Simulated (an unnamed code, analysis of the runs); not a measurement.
# From contact to tunnelling in a linear Zr chain, part 4 of 5

How fast does the current decay across a gap in a linear Zr chain?

unnamed code; DFT revPBE, plane waves, PAW; relaxation of a chain's period (the session's first sound run).

So far, conductance of the junction (G₀): step 4 (transmission, stretch of the bond -0.2 Å) 3.95; step 5 (stretch of the bond 0.3 Å) 3.49; step 7 (stretch of the bond 0.7 Å) 1.44; step 8 (stretch of the bond 1.2 Å) 0.769; step 9 (stretch of the bond 1.8 Å) 0.647.

**10. Landauer integrals**

This step: Landauer integrals over the computed T(E), interpolated linearly between its energies (analysis of the runs above).

Numbers from this step:

- conductance at 300 K, interpolated from T(E): 0.6449 G₀
- thermopower at 300 K: -10.04 μV/K
- Lorenz number over L0: 1.006
- spin polarisation of the transmission: 43.59 %

T(E) held rigid; rough near sharp steps of T(E). The conductance at 300 K by shift of the leads' level:

```
shift of the leads' level (eV)  conductance at 300 K (G₀)
                          -1.6                      0.256
                          -1.4                      0.452
                          -1.2                      0.744
                          -1.0                      0.697
                          -0.8                      0.590
                          -0.6                      0.549
                          -0.4                      0.599
                          -0.2                      0.500
                           0.0                      0.645
                           0.2                      0.860
                           0.4                       1.10
                           0.6                       1.37
                           0.8                       1.31
                           1.0                       1.13
                           1.2                       1.14
                           1.4                       1.44
                           1.6                       1.09
```

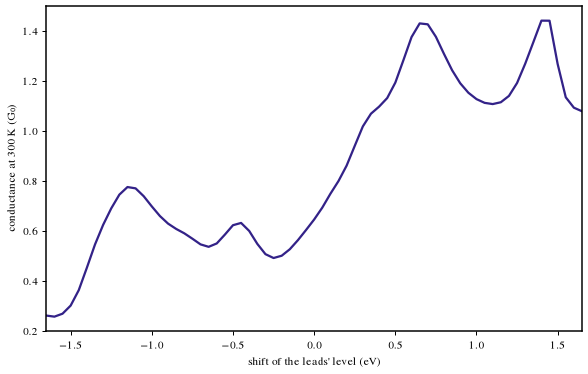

Conductance at 300 K against shift of the leads' level.

T(E) held rigid; rough near sharp steps of T(E). Thermopower at 300 K against shift of the leads' level:

```
shift of the leads' level (eV)  thermopower at 300 K (μV/K)
                         -1.50                        -22.7
                         -1.25                        -12.8
                         -1.00                         8.34
                         -0.75                         5.77
                         -0.50                        -5.67
                         -0.25                        0.855
                          0.00                        -10.0
                          0.25                        -12.3
                          0.50                        -9.31
                          0.75                         6.34
                          1.00                         2.63
                          1.25                        -7.94
                          1.50                         18.9
```

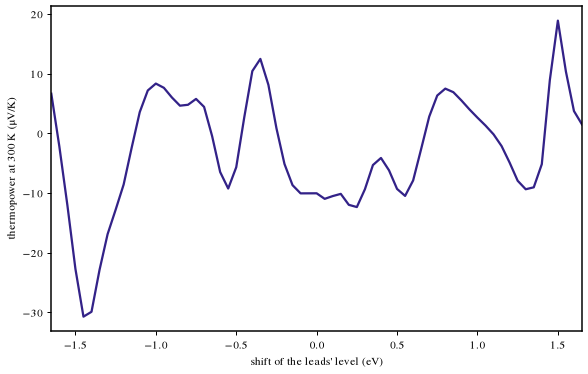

Thermopower at 300 K, plotted against shift of the leads' level.

The two levels move by half the bias each and T(E) is held rigid. The current from the zero-bias T(E) by bias:

```
bias (V)  current from the zero-bias T(E) (μA)
   0.000                                     0
   0.100                                  5.00
   0.200                                  10.0
   0.300                                  15.2
   0.400                                  20.3
   0.500                                  25.7
   0.600                                  31.5
   0.700                                  37.5
   0.800                                  44.0
   0.900                                  50.7
   1.000                                  57.6
   1.100                                  64.7
   1.200                                  72.1
   1.300                                  79.6
   1.400                                  87.2
   1.500                                  94.8
   1.600                                   102
   1.700                                   110
   1.800                                   117
   1.900                                   124
   2.000                                   131
```

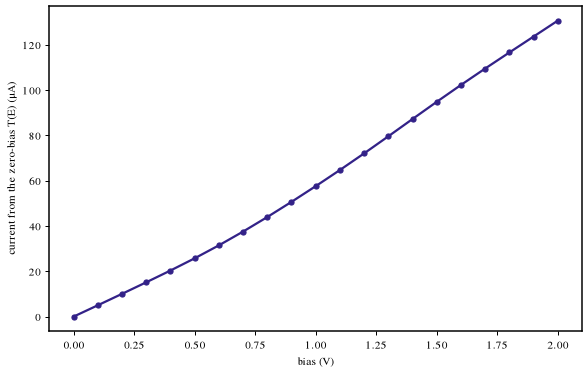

Current from the zero-bias T(E) against bias.

The thermopower is -10.0 μV/K. The Lorenz ratio is 1.01, where the Wiedemann-Franz law gives 1. Moving the level by up to 0.1 eV either way gives -11 to -10 μV/K.

**11. Transmission, stretch of the bond 2.5 Å**

This step: DFT revPBE, plane waves, PAW; transmission of a junction in a chain (unnamed code).

The bond is now opened by 2.5 Å, the other bonds kept.

The cell differs from the one that the last finished run ended in (c 32.529 → 33.229 Å).

The input, input.yaml:

```yaml
crystal:
  lattice:
    - [7.5, 0.0, 0.0]
    - [0.0, 7.5, 0.0]
    - [0.0, 0.0, 33.2290788838]
  atoms:
    - { symbol: Zr, position: [0.5, 0.5, 0.0], spin: 0.22 }
    - { symbol: Zr, position: [0.5, 0.5, 0.077063724], spin: 0.22 }
    - { symbol: Zr, position: [0.5, 0.5, 0.154127449], spin: 0.22 }
    - { symbol: Zr, position: [0.5, 0.5, 0.231191173], spin: 0.22 }
    - { symbol: Zr, position: [0.5, 0.5, 0.308254897], spin: 0.22 }
    - { symbol: Zr, position: [0.5, 0.5, 0.385318621], spin: 0.22 }
    - { symbol: Zr, position: [0.5, 0.5, 0.537617654], spin: 0.22 }
    - { symbol: Zr, position: [0.5, 0.5, 0.614681379], spin: 0.22 }
    - { symbol: Zr, position: [0.5, 0.5, 0.691745103], spin: 0.22 }
    - { symbol: Zr, position: [0.5, 0.5, 0.768808827], spin: 0.22 }
    - { symbol: Zr, position: [0.5, 0.5, 0.845872551], spin: 0.22 }
    - { symbol: Zr, position: [0.5, 0.5, 0.922936276], spin: 0.22 }
magnetization:
  spin_polarized: true
kpoints:
  mp_grid: { grid: [1, 1, 4] }
scf:
  occupations: { method: fermi_dirac, width: 0.05 }
hamiltonian:
  xc: revpbe
output:
  transmission:
    e_range: [-2, 2]
    de: 0.035
    kmesh: [1, 1]
    reduced_basis: true
    leads: [[11, 0]]
  dos: { projected: true, e_range: [-4, 3] }
  write_potential: true
  write_density: true
  volumetric_format: npy
```

The run is started by

```
$ dft run input.yaml --threads 4 --pin off --max-ram 8192MiB --backend cpu --events-out ev --progress --plain --runs-dir out
```

Numbers of over 12 decimals in the logs are rounded to 6 here.

Output:

```text
[...]
Crystal: 12 atoms, lattice volume = 1869.136 Å³
Basis set: ecut = 420 eV, 36583 PW (Γ)
Bands: 88, of which v1, the nominal top of the filled ones, is band 72 counted from 1 (71 counted from 0)
Symmetry: 16 space group operations
[...]
k-points: 3 of 4
[...]
Starting moments: Σ|m| = 2.64 μB on 12 of 12 sites
[...]
filled         : 34.8 meV under the level at which it is neutral
    channels       : 5.000000e0 up, 4.000000e0 down
[...]
junction   : crystal 0 to crystal 0, -0.58 to 30.09 Å
    transmission   : 5.277034e-1 up, 6.600377e-1 down
[...]
conductance    : 8.3213e13 S/m² at 300 K (8.3634e13 on every other energy)
[...]
resistance     : 1.0342e-2 Ω µm² beyond half of each lead's own
[key lines of the parts left out:]
SCF converged after 26 iterations
Magnetization: 9.5566 μB (76.7783 up, 67.2217 down)
Free energy (F): -50221.471791 eV
Fermi energy:    -0.671359 eV
```

Wall time 2.8 min (4 threads of Intel Xeon Platinum 8259CL at 2.50GHz (Skylake/Cascade Lake), shared host); peak memory 3.7 GiB.

Transmission against energy, zero at the Fermi level:

```
energy (eV)  spin up  spin down
    -2.0000    0.234     0.0327
    -1.9300    0.296     0.0311
    -1.7550    0.187     0.0225
    -1.5100    0.145     0.0328
    -1.2650    0.384      0.120
    -0.9850    0.219      0.313
    -0.7400    0.115      0.304
    -0.4950    0.102      0.468
    -0.3200    0.159       1.00
    -0.2500    0.208      0.871
    -0.0050    0.528      0.660
     0.2400    0.692       1.01
     0.4850    0.728      0.788
     0.7650    0.863       1.01
     1.0100    0.909       1.02
     1.2550    0.906       1.06
     1.4300    0.864       1.24
     1.5000    0.862       1.09
     1.7450    0.903       1.03
```

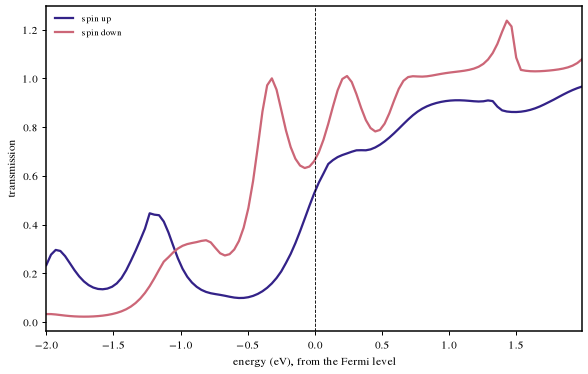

Transmission, plotted against energy.

The conductance is 0.604 G₀, with 5 spin-up and 4 spin-down channels open in the lead. The conductance is 0.93 times that of the last run that gave one. The lead's Hamiltonian steps by 340.3 meV, which the program calls too much for a lead. The largest term of the program's error estimate is 93 %.

**12. The open system, stretch of the bond 3.3 Å**

The bond is now opened by 3.3 Å, the other bonds kept.

The cell differs from the one that the last finished run ended in (c 33.229 → 34.029 Å).

input.yaml, the sections that differ from step 11:

```yaml
crystal:
  lattice:
    - [7.5, 0.0, 0.0]
    - [0.0, 7.5, 0.0]
    - [0.0, 0.0, 34.0290788838]
  atoms:
    - { symbol: Zr, position: [0.5, 0.5, 0.0], spin: 0.22 }
    - { symbol: Zr, position: [0.5, 0.5, 0.07525201], spin: 0.22 }
    - { symbol: Zr, position: [0.5, 0.5, 0.150504019], spin: 0.22 }
    - { symbol: Zr, position: [0.5, 0.5, 0.225756029], spin: 0.22 }
    - { symbol: Zr, position: [0.5, 0.5, 0.301008039], spin: 0.22 }
    - { symbol: Zr, position: [0.5, 0.5, 0.376260048], spin: 0.22 }
    - { symbol: Zr, position: [0.5, 0.5, 0.548487942], spin: 0.22 }
    - { symbol: Zr, position: [0.5, 0.5, 0.623739952], spin: 0.22 }
    - { symbol: Zr, position: [0.5, 0.5, 0.698991961], spin: 0.22 }
    - { symbol: Zr, position: [0.5, 0.5, 0.774243971], spin: 0.22 }
    - { symbol: Zr, position: [0.5, 0.5, 0.849495981], spin: 0.22 }
    - { symbol: Zr, position: [0.5, 0.5, 0.92474799], spin: 0.22 }
# magnetization, kpoints, scf, hamiltonian, output: as in step 11
```

Output:

```text
[...]
Crystal: 12 atoms, lattice volume = 1914.136 Å³
Basis set: ecut = 420 eV, 37457 PW (Γ)
Bands: 88, of which v1, the nominal top of the filled ones, is band 72 counted from 1 (71 counted from 0)
Symmetry: 16 space group operations
[...]
k-points: 3 of 4
[...]
Starting moments: Σ|m| = 2.64 μB on 12 of 12 sites
[...]
filled         : 29.6 meV under the level at which it is neutral
    channels       : 5.000000e0 up, 4.000000e0 down
[...]
junction   : crystal 0 to crystal 0, -0.58 to 30.89 Å
    transmission   : 2.425002e-1 up, 9.576883e-1 down
[...]
conductance    : 8.1419e13 S/m² at 300 K (8.1814e13 on every other energy)
[...]
resistance     : 9.8421e-3 Ω µm² beyond half of each lead's own
[key lines of the parts left out:]
SCF converged after 52 iterations
Magnetization: 9.1807 μB (76.5903 up, 67.4097 down)
Free energy (F): -50221.311796 eV
Fermi energy:    -0.728606 eV
```

Wall time 3.6 min (4 threads); peak memory 3.8 GiB.

The transmission by energy, zero at the Fermi level:

```
energy (eV)  spin up  spin down
     -2.000   0.0412    0.00539
     -1.790   0.0540    0.00418
     -1.615   0.0394    0.00469
     -1.405   0.0600     0.0102
     -1.195    0.142     0.0338
     -1.160    0.147     0.0406
     -0.985   0.0792     0.0661
     -0.810   0.0404     0.0797
     -0.600   0.0361     0.0782
     -0.390   0.0545      0.234
     -0.215    0.109      0.791
     -0.075    0.194      0.976
     -0.005    0.242      0.958
      0.205    0.328      0.531
      0.415    0.365      0.348
      0.590    0.432      0.444
      0.800    0.540      0.631
      1.010    0.615      0.764
      1.185    0.632      0.787
      1.395    0.626      0.785
      1.605    0.661      0.778
      1.815    0.747      0.811
```

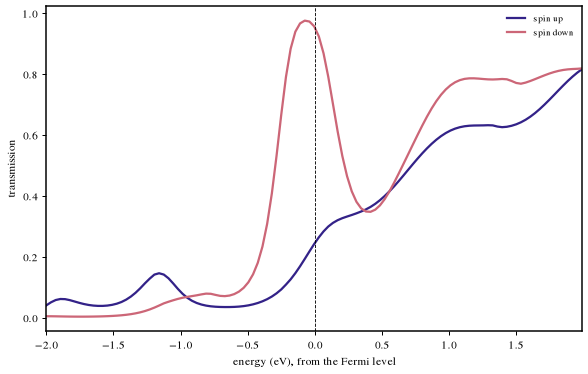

Transmission, plotted against energy.

The conductance is 0.591 G₀, with 5 spin-up and 4 spin-down channels open in the lead. The conductance is 0.98 times that of the last run that gave one. The lead's Hamiltonian steps by 259.0 meV, which the program calls too much for a lead. The largest term of the program's error estimate is 55 %.

**13. Transmission, stretch of the bond 4.2 Å**

The bond is now opened by 4.2 Å, the other bonds kept.

The cell differs from the one that the last finished run ended in (c 34.029 → 34.929 Å).

input.yaml, the sections that differ from step 12:

```yaml
crystal:
  lattice:
    - [7.5, 0.0, 0.0]
    - [0.0, 7.5, 0.0]
    - [0.0, 0.0, 34.9290788838]
  atoms:
    - { symbol: Zr, position: [0.5, 0.5, 0.0], spin: 0.22 }
    - { symbol: Zr, position: [0.5, 0.5, 0.073313029], spin: 0.22 }
    - { symbol: Zr, position: [0.5, 0.5, 0.146626058], spin: 0.22 }
    - { symbol: Zr, position: [0.5, 0.5, 0.219939087], spin: 0.22 }
    - { symbol: Zr, position: [0.5, 0.5, 0.293252116], spin: 0.22 }
    - { symbol: Zr, position: [0.5, 0.5, 0.366565145], spin: 0.22 }
    - { symbol: Zr, position: [0.5, 0.5, 0.560121826], spin: 0.22 }
    - { symbol: Zr, position: [0.5, 0.5, 0.633434855], spin: 0.22 }
    - { symbol: Zr, position: [0.5, 0.5, 0.706747884], spin: 0.22 }
    - { symbol: Zr, position: [0.5, 0.5, 0.780060913], spin: 0.22 }
    - { symbol: Zr, position: [0.5, 0.5, 0.853373942], spin: 0.22 }
    - { symbol: Zr, position: [0.5, 0.5, 0.926686971], spin: 0.22 }
# magnetization, kpoints, scf, hamiltonian, output: as in step 12
```

Output:

```text
[...]
Crystal: 12 atoms, lattice volume = 1964.761 Å³
Basis set: ecut = 420 eV, 38461 PW (Γ)
Bands: 88, of which v1, the nominal top of the filled ones, is band 72 counted from 1 (71 counted from 0)
Symmetry: 16 space group operations
[...]
k-points: 3 of 4
[...]
Starting moments: Σ|m| = 2.64 μB on 12 of 12 sites
[...]
filled         : 21.2 meV under the level at which it is neutral
    channels       : 5.000000e0 up, 4.000000e0 down
[...]
junction   : crystal 0 to crystal 0, -0.58 to 31.79 Å
    transmission   : 7.592325e-2 up, 3.120934e-1 down
[...]
conductance    : 2.5753e13 S/m² at 300 K (2.5841e13 on every other energy)
[...]
resistance     : 3.6421e-2 Ω µm² beyond half of each lead's own
[key lines of the parts left out:]
SCF converged after 57 iterations
Magnetization: 9.1370 μB (76.5685 up, 67.4315 down)
Free energy (F): -50221.260245 eV
Fermi energy:    -0.777000 eV
```

Wall time 3.6 min (4 threads); peak memory 3.9 GiB.

Table of transmission by energy, zero at the Fermi level:

```
energy (eV)  spin up  spin down
     -2.000  0.00652     5.9e-4
     -1.510  0.00889     8.4e-4
     -0.985   0.0189    0.00963
     -0.495   0.0119     0.0206
     -0.005   0.0759      0.312
      0.485    0.139     0.0991
      1.010    0.288      0.322
      1.500    0.361      0.367
```

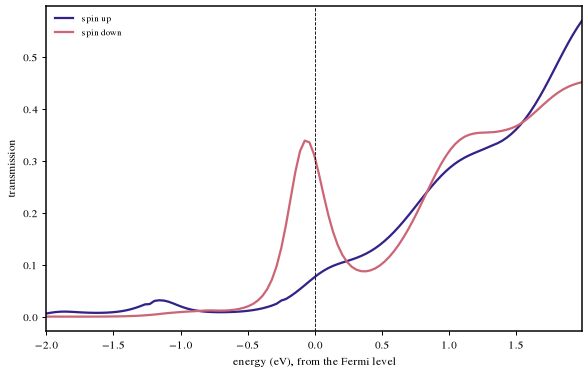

Transmission against energy.

The conductance is 0.187 G₀, with 5 spin-up and 4 spin-down channels open in the lead. The conductance is 0.32 times that of the last run that gave one. The lead's Hamiltonian steps by 218.0 meV, which the program calls too much for a lead. The largest term of the program's error estimate is 110 %.

**14. Comparing the runs**

Times are for 4 threads of Intel Xeon Platinum 8259CL at 2.50GHz (Skylake/Cascade Lake), shared host. The runs compared:

```
no.  stretch of the bond (Å)  conductance at 300 K (G₀)     time  memory (GiB)
  1                     -0.2                      3.951  2.3 min           3.5
  2                      0.3                      3.493  2.2 min           3.5
  3                      0.7                      1.443  2.7 min           3.6
  4                      1.2                     0.7693  2.6 min           3.6
  5                      1.8                     0.6473  2.6 min           3.7
  6                      2.5                     0.6041  2.8 min           3.7
  7                      3.3                     0.5911  3.6 min           3.8
  8                      4.2                     0.1870  3.6 min           3.9
```

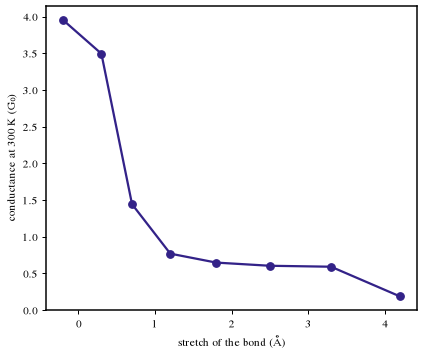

The series as plots.

The runs together, line spin up. Transmission, spin up against energy, zero at the Fermi level:

```
energy (eV)   -0.2    0.3    1.2    1.8     3.3      4.2
     -2.000  0.909  0.921  0.926  0.832  0.0412  0.00652
     -1.510   2.68   1.74  0.803  0.418  0.0429  0.00889
     -1.405   2.87   2.65   1.49  0.654  0.0600   0.0126
     -1.195   3.11   2.79   1.19  0.899   0.142   0.0308
     -0.985   3.47   3.03   1.28  0.586  0.0792   0.0189
     -0.495   3.67   3.47  0.841  0.300  0.0412   0.0119
     -0.005   4.19   3.48   1.17  0.919   0.242   0.0759
      0.345   5.42   4.89   1.76   1.09   0.349    0.117
      0.485   5.61   5.01   1.34   1.02   0.387    0.139
      1.010   5.22   4.34   1.38   1.09   0.615    0.288
      1.325   4.65   4.72   2.09   1.18   0.632    0.330
      1.500   3.21   2.60   1.12   1.01   0.636    0.361
```

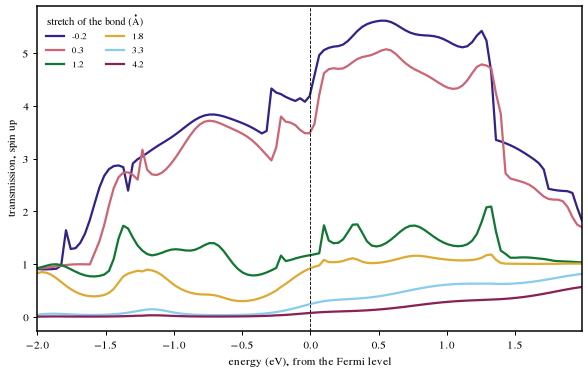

Transmission, spin up against energy.

**15. The trend**

This step: exponential fit of the tunnelling conductance (analysis of the runs above).

A straight line through the logarithm tests for exponential decay.

The conductance of the junction by stretch of one bond:

```
stretch of one bond (Å)  conductance of the junction (G₀)
                  1.800                             0.647
                  2.500                             0.604
                  3.300                             0.591
                  4.200                             0.187
```

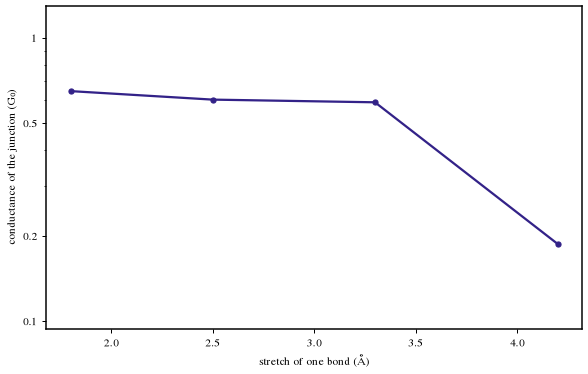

Conductance of the junction against stretch of one bond.

Least-squares line through the logarithm of the conductance of the junction (ln values against stretch of one bond). The fit:

```
  slope  intercept  r.m.s. residual  points
-0.4838      0.642           0.2796       4
```

By hand, from the two widest gaps: β = ln(0.591 / 0.187) / 0.9 Å = 1.28 per Å. With G ∝ exp(−2κd), κ = 0.639 Å⁻¹, and a flat barrier of ħ²κ²/2m = 3.81 eV·Å² × κ² = 1.56 eV would give it.

(Continued in part 5 of 5.)

[Logs are printed without paths, hosts, clocks, repeated set-up lines and the standing remarks that a program may print on its own settings, such as how far it seeks lower states.]

[Hosts, paths, dates, database ids (printed as entryN), source tags and the programs' standing remarks are cut or masked in the printed files.]
